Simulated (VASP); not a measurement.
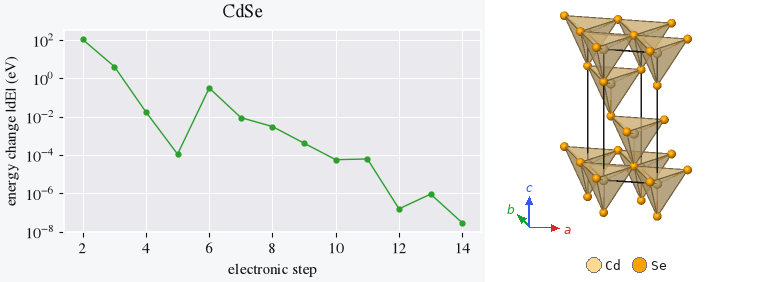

Beside the plot: the structure in its conventional cell.

The plot shows the electronic steps of a calculation: energy change |dE|.

CdSe (2 atoms in the cell), run with VASP.

INCAR
```
ENCUT = 520.000000
SIGMA = 0.020000
EDIFF = 1.00e-07
GGA = PE
PREC = Accurate
IBRION = -1
ISIF = 2
ISMEAR = -1
NBANDS = 16
NELM = 120
NSW = 0
LASPH = .TRUE.
LCHARG = .FALSE.
LWAVE = .FALSE.
LREAL = .FALSE.
IVDW = 11
LDAU = .TRUE.
LDAUTYPE = 2
LDAUL = 2 -1
LDAUU = 4.0 0
LDAUJ = 0 0
LMAXMIX = 4
```

KPOINTS
```
KPOINTS created by Atomic Simulation Environment
0
Gamma
10 10 10
0 0 0
```

POSCAR
```
Cd Se
 1.0000000000000000
     0.0381280449000000    3.0752312006000002    3.0752312006000002
     3.0752312006000002    0.0381280449000000    3.0752312006000002
     3.0752312006000002    3.0752312006000002    0.0381280449000000
 Cd  Se
   1   1
Cartesian
  0.0083884745122226  0.0083884745122226  0.0083884745122226
  1.5387591370127776  1.5387591370127776  1.5387591370127771
```

### Did the calculation converge?

It converged, after 14 steps. The energy change falls unevenly and jumps up by a factor of two or more twice on the way down, most sharply at step 6 (by about 3 orders of magnitude). The jump at step 6 comes where the charge density, held fixed for the first 5 steps, starts to be updated.

The VASP run behind this (2 atoms in its input) took 65 s of wall time on one MPI rank of Intel Xeon Platinum 8488C. Launch command: `mpirun -np 1 vasp_std`. The host was shared, so the time is rough.
